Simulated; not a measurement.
System: a free No atom, configuration [Rn] 5f14 7s2. Level of theory: scalar-relativistic Kohn-Sham, PBE, spin-unpolarised, spherical densities, finite nucleus. Computed with the in-house radial solver.

Wanted: the radial probability densities P² of 6p and 6s, each times its occupation.

6s: outer maximum at 1.10 bohr, ⟨r⟩ = 1.21 bohr, 5 nodes, eigenvalue −63.6 eV; 6p: outer maximum at 1.35 bohr, ⟨r⟩ = 1.57 bohr, 4 nodes, eigenvalue −25.6 eV.

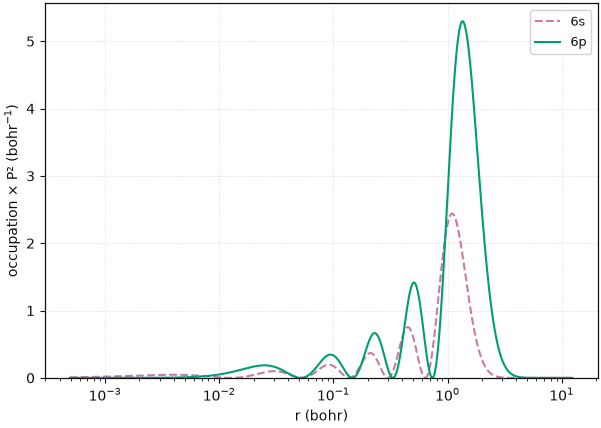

The run behind this took 0.15 s of wall time on one thread (processor not recorded).
